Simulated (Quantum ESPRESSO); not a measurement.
## Carriers in InP (4H polytype, cell built by hand)

Aim: where do the bands of InP (4H polytype, cell built by hand) have their extrema, how heavy are electrons and holes, and what Seebeck coefficient follows?

Program: Quantum ESPRESSO 7.5. Level of theory: DFT PBEsol, scalar-relativistic, plane waves, GBRV ultrasoft pseudopotentials. Results are calculated unless marked as measured.

### 1. The starting structure

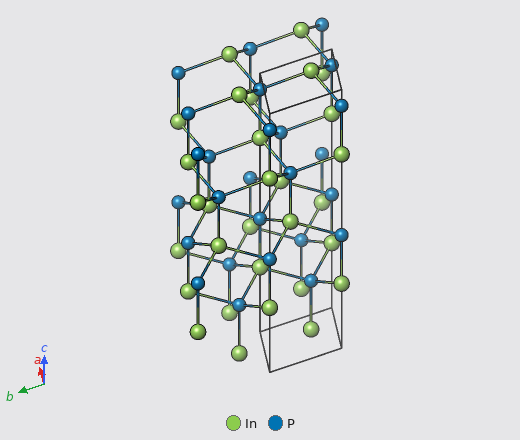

Start, viewed from a free direction; indium green, phosphorus blue. 2×2×1 cells are drawn. Some periodic images of atoms are drawn too.

### 2. A first look on a coarse mesh

A cheap first run: it tells metal from semiconductor and sets the mesh and the occupations of what follows.

probe.in reads:

```
&CONTROL
  calculation = 'scf'
  prefix      = 'x'
  outdir      = './tmp'
  pseudo_dir  = './pseudo'
  tprnfor     = .true.
  tstress     = .true.
  verbosity   = 'high'
/
&SYSTEM
  ibrav       = 0
  nat         = 8
  ntyp        = 2
  ecutwfc     = 40.0
  ecutrho     = 240.0
  occupations = 'smearing'
  smearing    = 'gaussian'
  degauss     = 0.01
/
&ELECTRONS
  conv_thr         = 1.0d-07
  mixing_beta      = 0.7
  electron_maxstep = 100
/
ATOMIC_SPECIES
 In    114.8180  In.upf
 P      30.9738  P.upf
CELL_PARAMETERS angstrom
     4.150000000    0.000000000    0.000000000
    -2.075000000    3.594005000    0.000000000
     0.000000000    0.000000000   13.553843000
ATOMIC_POSITIONS crystal
 In     0.666667000   0.333333000   0.000000000
 In     0.000000000   0.000000000   0.250000000
 In     0.333333000   0.666667000   0.500000000
 In     0.000000000   0.000000000   0.750000000
 P      0.666667000   0.333333000   0.187500000
 P      0.000000000   0.000000000   0.437500000
 P      0.333333000   0.666667000   0.687500000
 P      0.000000000   0.000000000   0.937500000
K_POINTS automatic
 6 6 2 0 0 0
```

Started as:

```console
$ OMP_NUM_THREADS=1 mpirun -n 4 pw.x -nk 4 -in probe.in > probe.out
```

Output:

```text
Program PWSCF v.7.5

     This program is part of the open-source Quantum ESPRESSO suite
     for quantum simulation of materials; please cite
         "P. Giannozzi et al., J. Phys.:Condens. Matter 21 395502 (2009);
         "P. Giannozzi et al., J. Phys.:Condens. Matter 29 465901 (2017);
         "P. Giannozzi et al., J. Chem. Phys. 152 154105 (2020);
     in publications or presentations arising from this work. More details at

     Message from routine setup:
     using ibrav=0 with symmetry is DISCOURAGED, use correct ibrav instead

     G-vector sticks info
     --------------------
     sticks:   dense  smooth     PW     G-vecs:    dense   smooth      PW
     Sum        1027     673    199                85741    46555    7539

     Using Slab Decomposition

     bravais-lattice index     =            0
     lattice parameter (alat)  =       7.8424  a.u.
     unit-cell volume          =    1364.2244 (a.u.)^3
     number of atoms/cell      =            8
     number of atomic types    =            2
     number of electrons       =        72.00
     number of Kohn-Sham states=           43
     kinetic-energy cutoff     =      40.0000  Ry
     charge density cutoff     =     240.0000  Ry
     scf convergence threshold =      1.0E-07
     mixing beta               =       0.7000
     number of iterations used =            8  plain     mixing
     Exchange-correlation= SLA  PW   PSX  PSC
                           (   1   4  10   8   0   0   0)

     celldm(1)=   7.842363  celldm(2)=   0.000000  celldm(3)=   0.000000
     celldm(4)=   0.000000  celldm(5)=   0.000000  celldm(6)=   0.000000

     crystal axes: (cart. coord. in units of alat)
               a(1) = (   1.000000   0.000000   0.000000 )
               a(2) = (  -0.500000   0.866025   0.000000 )
               a(3) = (   0.000000   0.000000   3.265986 )

     reciprocal axes: (cart. coord. in units 2 pi/alat)
               b(1) = (  1.000000  0.577350 -0.000000 )
               b(2) = (  0.000000  1.154701  0.000000 )
               b(3) = (  0.000000 -0.000000  0.306186 )

     PseudoPot. # 1 for In read from file:
     ./pseudo/In.upf
     Pseudo is Ultrasoft + core correction, Zval = 13.0
     Using radial grid of  889 points,  6 beta functions with:
                l(1) =   0
                l(2) =   0
                l(3) =   1
                l(4) =   1
                l(5) =   2
                l(6) =   2
     Q(r) pseudized with  6 coefficients,  rinner =    1.400   1.400   1.400
                                                       1.400   1.400

     PseudoPot. # 2 for P  read from file:
     ./pseudo/P.upf
     Pseudo is Ultrasoft + core correction, Zval =  5.0
     Using radial grid of  903 points,  6 beta functions with:
                l(1) =   0
                l(2) =   0
                l(3) =   1
                l(4) =   1
                l(5) =   2
                l(6) =   2
     Q(r) pseudized with  8 coefficients,  rinner =    1.300   1.300   1.300
                                                       1.300   1.300

     atomic species   valence    mass     pseudopotential
     In               13.00   114.81800     In( 1.00)
     P                 5.00    30.97380     P ( 1.00)

     12 Sym. Ops. (no inversion) found ( 6 have fractional translation)

                                    s                        frac. trans.

      isym =  1     identity

 cryst.   s( 1) = (     1          0          0      )
                  (     0          1          0      )
                  (     0          0          1      )

 cart.    s( 1) = (  1.0000000  0.0000000  0.0000000 )
                  (  0.0000000  1.0000000  0.0000000 )
                  (  0.0000000  0.0000000  1.0000000 )

      isym =  2     180 deg rotation - cart. axis [0,0,1]

 cryst.   s( 2) = (    -1          0          0      )    f =(  0.0000000 )
                  (     0         -1          0      )       (  0.0000000 )
                  (     0          0          1      )       ( -0.5000000 )

 cart.    s( 2) = ( -1.0000000  0.0000000  0.0000000 )    f =(  0.0000000 )
                  (  0.0000000 -1.0000000  0.0000000 )       (  0.0000000 )
                  (  0.0000000  0.0000000  1.0000000 )       ( -1.6329931 )

      isym =  3      60 deg rotation - cryst. axis [0,0,1]

 cryst.   s( 3) = (     1          1          0      )    f =( -0.0000010 )
                  (    -1          0          0      )       (  0.0000000 )
                  (     0          0          1      )       ( -0.5000000 )

 cart.    s( 3) = (  0.5000000 -0.8660255  0.0000000 )    f =( -0.0000010 )
                  (  0.8660253  0.5000000  0.0000000 )       (  0.0000000 )
                  (  0.0000000  0.0000000  1.0000000 )       ( -1.6329931 )

      isym =  4      60 deg rotation - cryst. axis [0,0,-1]

 cryst.   s( 4) = (     0         -1          0      )    f =( -0.0000000 )
                  (     1          1          0      )       (  0.0000010 )
                  (     0          0          1      )       ( -0.5000000 )

 cart.    s( 4) = (  0.5000000  0.8660255  0.0000000 )    f =( -0.0000005 )
                  ( -0.8660253  0.5000000  0.0000000 )       (  0.0000009 )
                  (  0.0000000  0.0000000  1.0000000 )       ( -1.6329931 )

      isym =  5     120 deg rotation - cryst. axis [0,0,1]

 cryst.   s( 5) = (     0          1          0      )
                  (    -1         -1          0      )
                  (     0          0          1      )

 cart.    s( 5) = ( -0.5000000 -0.8660255  0.0000000 )
                  (  0.8660253 -0.5000000  0.0000000 )
                  (  0.0000000  0.0000000  1.0000000 )

      isym =  6     120 deg rotation - cryst. axis [0,0,-1]

 cryst.   s( 6) = (    -1         -1          0      )
                  (     1          0          0      )
                  (     0          0          1      )

 cart.    s( 6) = ( -0.5000000  0.8660255  0.0000000 )
                  ( -0.8660253 -0.5000000  0.0000000 )
                  (  0.0000000  0.0000000  1.0000000 )

      isym =  7     inv. 180 deg rotation - cart. axis [0,1,0]

 cryst.   s( 7) = (     1          0          0      )    f =( -0.0000010 )
                  (    -1         -1          0      )       (  0.0000000 )
                  (     0          0          1      )       ( -0.5000000 )

 cart.    s( 7) = (  1.0000000  0.0000000  0.0000000 )    f =( -0.0000010 )
                  (  0.0000000 -1.0000000  0.0000000 )       (  0.0000000 )
                  (  0.0000000  0.0000000  1.0000000 )       ( -1.6329931 )

[...]
1.7613   1.7613   5.2484   5.2484   5.9569   5.9569   5.9569   5.9570
     6.6717   6.6717   6.6717   6.6718   8.2047   8.2047   8.5045   8.5045
    10.9623  10.9625  10.9868

     occupation numbers
     1.0000   1.0000   1.0000   1.0000   1.0000   1.0000   1.0000   1.0000
[...]
0.0000   0.0000   0.0000

          k = 0.0000 0.1925 0.0000 (  5800 PWs)   bands (ev):

[...]
10.4593  10.5461  10.9680

     occupation numbers
[...]
0.0000   0.0000   0.0000

          k = 0.0000 0.1925-0.1531 (  5810 PWs)   bands (ev):

[...]
10.4535  10.4535  11.3405

     occupation numbers
[...]
0.0000   0.0000   0.0000

          k = 0.0000 0.3849 0.0000 (  5818 PWs)   bands (ev):

[...]
9.9699  10.6249  11.3646

     occupation numbers
[...]
0.0000   0.0000   0.0000

          k = 0.0000 0.3849-0.1531 (  5824 PWs)   bands (ev):

[...]
10.2680  10.2680  11.5003

     occupation numbers
[...]
0.0000   0.0000   0.0000

          k = 0.0000-0.5774 0.0000 (  5826 PWs)   bands (ev):

[...]
9.7903  10.6302  11.3834

     occupation numbers
[...]
0.0000   0.0000   0.0000

          k = 0.0000-0.5774-0.1531 (  5836 PWs)   bands (ev):

[...]
9.8255   9.8256  11.2546

     occupation numbers
[...]
0.0000   0.0000   0.0000

          k = 0.1667 0.2887 0.0000 (  5834 PWs)   bands (ev):

[...]
occupation numbers
[...]
k = 0.1667 0.2887-0.1531 (  5832 PWs)   bands (ev):

[...]
occupation numbers
[...]
k = 0.1667 0.4811 0.0000 (  5845 PWs)   bands (ev):

[...]
occupation numbers
[...]
k = 0.1667 0.4811-0.1531 (  5838 PWs)   bands (ev):

[...]
occupation numbers
[...]
k = 0.3333 0.5774 0.0000 (  5862 PWs)   bands (ev):

[...]
occupation numbers
[...]
k = 0.3333 0.5774-0.1531 (  5844 PWs)   bands (ev):

[...]
-7.1657  -7.1657  -7.1501  -7.1500  -2.4458  -2.4458  -2.4329  -2.4329
     1.2884   1.2884   1.3207   1.3207   3.2761   3.2761   3.8217   3.8217
     4.8109   4.8109   5.0657   5.0657   9.3487   9.3487  10.2484  10.2484
[...]
occupation numbers
     1.0000   1.0000   1.0000   1.0000   1.0000   1.0000   1.0000   1.0000
     1.0000   1.0000   1.0000   1.0000   1.0000   1.0000   1.0000   1.0000
     1.0000   1.0000   1.0000   1.0000   1.0000   1.0000   1.0000   1.0000
     1.0000   1.0000   1.0000   1.0000   1.0000   1.0000   1.0000   1.0000
     1.0000   1.0000   1.0000   1.0000   0.0000   0.0000   0.0000   0.0000
[...]
the Fermi energy is     7.1741 ev

!    total energy              =    -594.77111902 Ry
     estimated scf accuracy    <       0.00000010 Ry
     smearing contrib. (-TS)   =      -0.00000161 Ry
     internal energy E=F+TS    =    -594.77111741 Ry

     The total energy is F=E-TS. E is the sum of the following terms:
     one-electron contribution =    -223.92967641 Ry
     hartree contribution      =     160.50086129 Ry
     xc contribution           =    -173.13598245 Ry
     ewald contribution        =    -358.20631984 Ry

     convergence has been achieved in   9 iterations

     Forces acting on atoms (cartesian axes, Ry/au):

     atom    1 type  1   force =     0.00000000    0.00000000   -0.00122644
     atom    2 type  1   force =     0.00000000    0.00000000    0.00041137
     atom    3 type  1   force =     0.00000000    0.00000000   -0.00122644
     atom    4 type  1   force =    -0.00000000   -0.00000000    0.00041137
     atom    5 type  2   force =     0.00000000    0.00000000    0.00214345
     atom    6 type  2   force =     0.00000000    0.00000000   -0.00132838
     atom    7 type  2   force =     0.00000000    0.00000000    0.00214345
     atom    8 type  2   force =     0.00000000    0.00000000   -0.00132838
     The non-local contrib.  to forces
     atom    1 type  1   force =    -0.00000000    0.00000000   -0.00220288
     atom    2 type  1   force =     0.00000000    0.00000000   -0.00362367
     atom    3 type  1   force =     0.00000000    0.00000000   -0.00220288
     atom    4 type  1   force =     0.00000000   -0.00000000   -0.00362367
     atom    5 type  2   force =     0.00000000    0.00000000    0.00304523
     atom    6 type  2   force =     0.00000000    0.00000000    0.00231432
     atom    7 type  2   force =     0.00000000    0.00000000    0.00304523
     atom    8 type  2   force =     0.00000000   -0.00000000    0.00231432
     The ionic contribution  to forces
[...]
The local contribution  to forces
[...]
The core correction contribution to forces
[...]
The Hubbard contrib.    to forces
[...]
The SCF correction term to forces
     atom    1 type  1   force =     0.00000001   -0.00000001   -0.00035105
     atom    2 type  1   force =    -0.00000001    0.00000001    0.00039253
     atom    3 type  1   force =    -0.00000003    0.00000002   -0.00035105
     atom    4 type  1   force =    -0.00000001    0.00000001    0.00039253
     atom    5 type  2   force =     0.00000000   -0.00000000    0.00015942
     atom    6 type  2   force =     0.00000000   -0.00000000   -0.00019184
     atom    7 type  2   force =     0.00000000   -0.00000000    0.00015942
     atom    8 type  2   force =    -0.00000000    0.00000000   -0.00019184

     Total force =     0.004008     Total SCF correction =     0.000824
     SCF correction compared to forces is large: reduce conv_thr to get better values

     Computing stress (Cartesian axis) and pressure

          total   stress  (Ry/bohr**3)                   (kbar)     P=       -3.21
  -0.00002676   0.00000000  -0.00000000           -3.94        0.00       -0.00
   0.00000000  -0.00002676  -0.00000000            0.00       -3.94       -0.00
  -0.00000000  -0.00000000  -0.00001191           -0.00       -0.00       -1.75

     kinetic stress (kbar)  11975.39      0.00      0.00
[...]
local   stress (kbar)   -687.50      0.01      0.00
[...]
nonloc. stress (kbar)   -483.27      0.00      0.00
[...]
hartree stress (kbar)   5718.61     -0.00     -0.00
[...]
exc-cor stress (kbar)   6386.39     -0.00      0.00
[...]
corecor stress (kbar)  -9965.85      0.00      0.00
[...]
ewald   stress (kbar) -12947.70     -0.02     -0.00
[...]
hubbard stress (kbar)      0.00      0.00      0.00
[...]
DFT-D   stress (kbar)      0.00      0.00      0.00
[...]
XDM     stress (kbar)      0.00      0.00      0.00
[...]
dft-nl  stress (kbar)      0.00      0.00      0.00
                                0.00      0.00      0.00
                                0.00      0.00      0.00

     TS-vdW  stress (kbar)      0.00      0.00      0.00
                                0.00      0.00      0.00
                                0.00      0.00      0.00

     MDB     stress (kbar)      0.00      0.00      0.00
                                0.00      0.00      0.00
                                0.00      0.00      0.00

     3D-RISM stress (kbar)      0.00      0.00      0.00
                                0.00      0.00      0.00
                                0.00      0.00      0.00

     Writing all to output data dir ./tmp/x.save/ :
     XML data file, charge density, pseudopotentials, collected wavefunctions

   JOB DONE.
```

The job ended after 24 s (4 MPI ranks of Arm Neoverse V2, shared host; peak memory 0.18 GiB; 95 s of CPU time).

This step gave:

```yaml
free_energy: -8092.2733 eV
energy_per_atom: -1011.5342 eV
volume_per_atom: 25.27 Å³
pressure: -0.321 GPa
gap_on_the_ground_state_mesh: 0.6062 eV
```

Force by atom:

```csv
atom,x (eV/Å),y (eV/Å),z (eV/Å),size
In1,0.0000,0.0000,-0.0315,0.0315
In2,0.0000,0.0000,0.0106,0.0106
In3,0.0000,0.0000,-0.0315,0.0315
In4,0.0000,0.0000,0.0106,0.0106
P5,0.0000,0.0000,0.0551,0.0551
P6,0.0000,0.0000,-0.0341,0.0341
P7,0.0000,0.0000,0.0551,0.0551
P8,0.0000,0.0000,-0.0341,0.0341
```

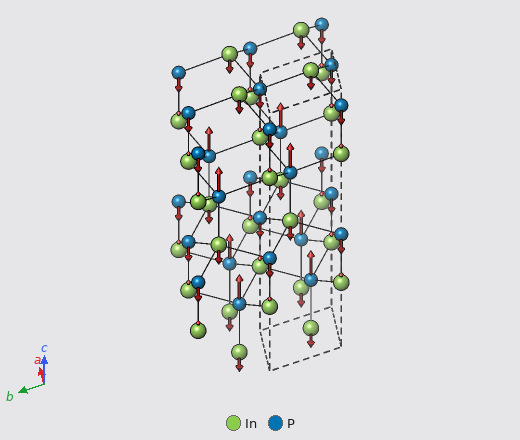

Force as arrows, the longest 0.0551 eV/Å. 2×2×1 cells are drawn. Some periodic images of atoms are drawn too.

The cell starts near rest (-0.3 GPa), and the mesh shows a gap of 0.61 eV.

[end of part 1 of 7]

[Launcher and loader lines and one remark on files are left out of these logs.]

[Logs are printed without paths, hosts, clocks, repeated set-up lines and the standing remarks that a program may print on its own settings, such as how far it seeks lower states.]

[Hosts, paths, dates, database ids (printed as entryN), source tags and the programs' standing remarks are cut or masked in the printed files.]
